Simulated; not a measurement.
**Geometry relaxation, with input and output: SOF2**

- system: SOF2
- method: wB97X-V/def2-SVP, RKS

Figures and captions count atoms from 1; the log counts them from 0 in places.

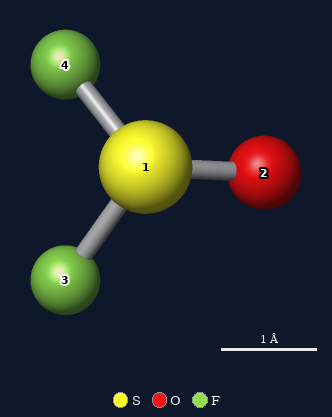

Fig. 1: The structure as given in the input (ball-and-stick view, seen on its broad side; atoms are numbered from 1 in the order of the input). Bond lengths as drawn: F–S 1.54 Å and O–S 1.40 Å.

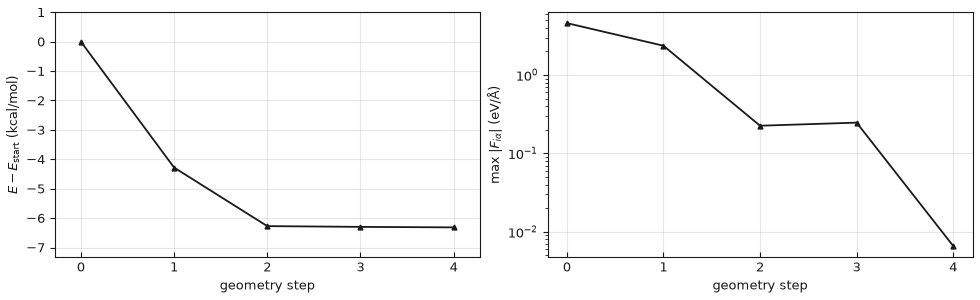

Fig. 2: Progress of the relaxation, step by step (the first geometry is step 0 here and step 1 in the log).

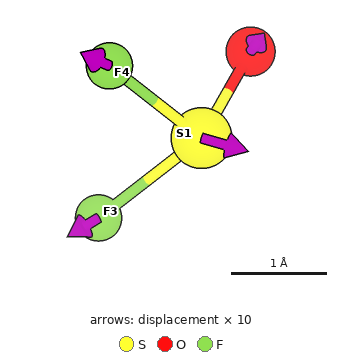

Fig. 3: The starting structure with the displacements as pink arrows, magnified 10 times (ball-and-stick view, seen at a tilt). The two geometries are laid on each other by the best rigid fit. Over 4 geometry steps the energy falls by 6.32 kcal/mol. The largest force component goes from 4.6 to 0.0066 eV/Å. S1 moves most after the best rigid fit: 0.054 Å. Largest moves by element: S 0.054 Å, F 0.042 Å, O 0.033 Å. Among the contacts that change: S1–F3 1.539 → 1.613 Å, S1–O2 1.404 → 1.436 Å. Among the angles that change: F3–S1–F4 95.6° → 92.5°. (Atoms are counted from 1 in the order of the input.)

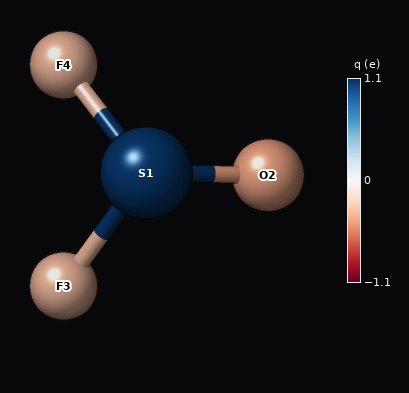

Fig. 4: Mulliken charges, as the colour of each atom (ball-and-stick view, seen on its broad side; atoms are numbered from 1 in the order of the input). By element: S +1.07, O −0.41 and F −0.33 e.

These pictures come from the run below.

## Input file
```yaml
crystal:
  periodic: [false, false, false]
  atoms:
    - symbol: S
      position_ang: [0.070900, -0.096900, 0.095900]
    - symbol: O
      position_ang: [1.129600, -0.862200, -0.418700]
    - symbol: F
      position_ang: [-1.140900, -0.267600, -0.837400]
    - symbol: F
      position_ang: [0.328600, 1.377800, -0.261400]
basis:
  gaussian:
    orbitals: def2-SVP
hamiltonian:
  xc: {name: wB97X-V}
relax: {}
```

Command:
```bash
dft run molecule.yaml --threads 1 --pin off --max-ram 3480MiB --events-out events.jsonl --progress --plain --runs-dir runs
```

## What the program printed
```
The last accepted step is kept in runs//last_step.txt (removed where the run ends without a failure and the disk answers)
Functional definition: wB97X-V
  name "wB97X-V"
  parameter omega = 0.3/bohr
  parameter cx = 0.167
  parameter cx1 = 0.603
  parameter cx2 = 1.194
  parameter css0 = 0.556
  parameter css1 = -0.257
  parameter cos0 = 1.219
  parameter cos1 = -1.850
  parameter b = 6.0
  parameter c = 0.01
  exchange = spin_sum(e_x_unif_sr(omega)*poly(b97_u_x, 1 - cx, cx1, cx2)) + cx*exact_x_sr(omega) + exact_x_lr(omega)
  correlation = spin_sum(e_c_pw_same_spin*poly(b97_u_same, css0, css1))
      + integral(e_c_pw_opposite_spin*poly(b97_u_opposite, cos0, cos1)) + vv10(b, c)
596 factors; integrals over basis functions are off by at most 1.9e-4 eV
141 factors; integrals over basis functions are off by at most 8.0e-7 eV
mean field evaluation 1: about -18294.9467 eV, gradient 5.7e1 eV
mean field evaluation 2: about -18292.1656 eV, gradient 7.1e1 eV
mean field evaluation 4: about -18300.6384 eV, gradient 2.6e0 eV
mean field evaluation 8: about -18300.6710 eV, gradient 7.0e-2 eV
mean field evaluation 16: about -18300.6710 eV, gradient 2.7e-5 eV
mean field -18300.67100114 eV, -672.5372546514 hartree, gradient 2.7e-5 eV, S^2 0.000000; 0 other end points of the search recorded, 0 dependent functions left out
the calculation of the forces begins
reference -18300.67100052 eV, -672.5372546289 hartree; 21, 21 occupied and 39, 39 virtual orbitals, 596 factors
relax step   1: F+E_penalty+E_count = -18300.67100114 eV  Δ(F+E_penalty+E_count) = +0.000e0 eV  max|allowed force component| = 4.586e0 eV/Å  Δτ_max = 0.0000 Å  (27 SCF iters, accepted)
these checks for a lower state are left out or cut short: starts, cluster_reference, orbital_swaps, neighbouring_geometries, increment
596 factors; integrals over basis functions are off by at most 2.1e-4 eV
141 factors; integrals over basis functions are off by at most 8.1e-7 eV
mean field -18300.85660589 eV, -672.5440755004 hartree, gradient 8.4e-5 eV, S^2 0.000000; 0 other end points of the search recorded, 0 dependent functions left out
the calculation of the forces begins
reference -18300.85660528 eV, -672.5440754780 hartree; 21, 21 occupied and 39, 39 virtual orbitals, 596 factors
relax step   2: F+E_penalty+E_count = -18300.85660589 eV  Δ(F+E_penalty+E_count) = -1.856e-1 eV  max|allowed force component| = 2.360e0 eV/Å  Δτ_max = 0.0245 Å  (29 SCF iters, accepted)
these checks for a lower state are left out or cut short: starts, cluster_reference, orbital_swaps, neighbouring_geometries, increment
596 factors; integrals over basis functions are off by at most 2.2e-4 eV
141 factors; integrals over basis functions are off by at most 8.1e-7 eV
mean field -18300.94298732 eV, -672.5472499591 hartree, gradient 7.2e-6 eV, S^2 0.000000; 0 other end points of the search recorded, 0 dependent functions left out
the calculation of the forces begins
reference -18300.94298671 eV, -672.5472499368 hartree; 21, 21 occupied and 39, 39 virtual orbitals, 596 factors
relax step   3: F+E_penalty+E_count = -18300.94298732 eV  Δ(F+E_penalty+E_count) = -8.638e-2 eV  max|allowed force component| = 2.254e-1 eV/Å  Δτ_max = 0.0300 Å  (31 SCF iters, accepted)
these checks for a lower state are left out or cut short: starts, cluster_reference, orbital_swaps, neighbouring_geometries, increment
596 factors; integrals over basis functions are off by at most 2.2e-4 eV
141 factors; integrals over basis functions are off by at most 8.2e-7 eV
mean field evaluation 32: about -18300.9441 eV, gradient 1.1e-1 eV
mean field -18300.94411697 eV, -672.5472914733 hartree, gradient 6.4e-6 eV, S^2 0.000000; 0 other end points of the search recorded, 0 dependent functions left out
the calculation of the forces begins
reference -18300.94411637 eV, -672.5472914510 hartree; 21, 21 occupied and 39, 39 virtual orbitals, 596 factors
relax step   4: F+E_penalty+E_count = -18300.94411697 eV  Δ(F+E_penalty+E_count) = -1.130e-3 eV  max|allowed force component| = 2.469e-1 eV/Å  Δτ_max = 0.0081 Å  (32 SCF iters, accepted)
these checks for a lower state are left out or cut short: starts, cluster_reference, orbital_swaps, neighbouring_geometries, increment
596 factors; integrals over basis functions are off by at most 2.3e-4 eV
141 factors; integrals over basis functions are off by at most 8.2e-7 eV
mean field -18300.94484566 eV, -672.5473182521 hartree, gradient 6.2e-6 eV, S^2 0.000000; 0 other end points of the search recorded, 0 dependent functions left out
the calculation of the forces begins
reference -18300.94484505 eV, -672.5473182298 hartree; 21, 21 occupied and 39, 39 virtual orbitals, 596 factors
relax step   5: F+E_penalty+E_count = -18300.94484566 eV  Δ(F+E_penalty+E_count) = -7.287e-4 eV  max|allowed force component| = 6.608e-3 eV/Å  Δτ_max = 0.0048 Å  (33 SCF iters, accepted)
596 factors; integrals over basis functions are off by at most 2.3e-4 eV
141 factors; integrals over basis functions are off by at most 8.2e-7 eV
mean field -18300.94484566 eV, -672.5473182521 hartree, gradient 6.2e-6 eV, S^2 0.000000; 1 other end points of the search recorded, 0 dependent functions left out
the calculation of the forces begins
reference -18300.94484505 eV, -672.5473182298 hartree; 21, 21 occupied and 39, 39 virtual orbitals, 596 factors
Total energy: -18300.94484505 eV, -672.5473182298 hartree
Atom 0 at     0.079167    -0.120793     0.143178 Å, force    -0.001905     0.001587     0.000311 eV/Å
Atom 1 at     1.154789    -0.881558    -0.427732 Å, force    -0.002540     0.002696    -0.001183 eV/Å
Atom 2 at    -1.173760    -0.264046    -0.862857 Å, force    -0.001776    -0.006608    -0.001129 eV/Å
Atom 3 at     0.328005     1.417498    -0.274189 Å, force     0.006221     0.002325     0.002000 eV/Å
Dipole moment:    -0.163587     0.019787     0.360810 e Å
```

## Trajectory as extended XYZ (Å, eV, eV/Å), 5 frames, from step=1 to step=5
```
4
Properties=species:S:1:pos:R:3:forces:R:3 step=1 energy=-18300.67100
S     0.0709   -0.0969    0.0959   -0.5356  -1.1244   4.5857
O     1.1296   -0.8622   -0.4187    2.1824  -1.4367  -1.4643
F    -1.1409   -0.2676   -0.8374   -2.0853  -0.1317  -2.0559
F     0.3286    1.3778   -0.2614    0.4386   2.6929  -1.0656
4
Properties=species:S:1:pos:R:3:forces:R:3 step=2 energy=-18300.85661
S     0.0717   -0.1056    0.1187    0.0908  -0.9054   2.3596
O     1.1414   -0.8708   -0.4245    0.8815  -0.5704  -0.6202
F    -1.1512   -0.2635   -0.8475   -1.2241  -0.0880  -1.1593
F     0.3263    1.3909   -0.2684    0.2518   1.5639  -0.5801
4
Properties=species:S:1:pos:R:3:forces:R:3 step=3 energy=-18300.94299
S     0.0770   -0.1194    0.1448    0.1321  -0.1468   0.0840
O     1.1521   -0.8785   -0.4295    0.0293  -0.0389   0.0358
F    -1.1673   -0.2618   -0.8612   -0.1991  -0.0397  -0.1064
F     0.3265    1.4108   -0.2757    0.0377   0.2254  -0.0134
4
Properties=species:S:1:pos:R:3:forces:R:3 step=4 energy=-18300.94412
S     0.0794   -0.1194    0.1386   -0.0466  -0.0449   0.2469
O     1.1550   -0.8823   -0.4262    0.0618  -0.0223  -0.0939
F    -1.1746   -0.2651   -0.8616   -0.0342   0.0038  -0.0869
F     0.3285    1.4179   -0.2724    0.0190   0.0633  -0.0661
4
Properties=species:S:1:pos:R:3:forces:R:3 step=5 energy=-18300.94485
S     0.0792   -0.1208    0.1432   -0.0019   0.0016   0.0003
O     1.1548   -0.8816   -0.4277   -0.0025   0.0027  -0.0012
F    -1.1738   -0.2640   -0.8629   -0.0018  -0.0066  -0.0011
F     0.3280    1.4175   -0.2742    0.0062   0.0023   0.0020
```

## Results in brief

- outcome: converged
- total energy: −672.547318 hartree
- basis functions: 60
- largest force: 0.007 eV/Å
- SCF solution under orbital rotations: stable
- dipole moment: 1.91 D
- hardware: 1 thread of Intel Xeon @ 2.50GHz (Skylake/Cascade Lake), 96 GiB of memory available, shared host
- wall time: 29 s
- peak memory: 0.17 GiB
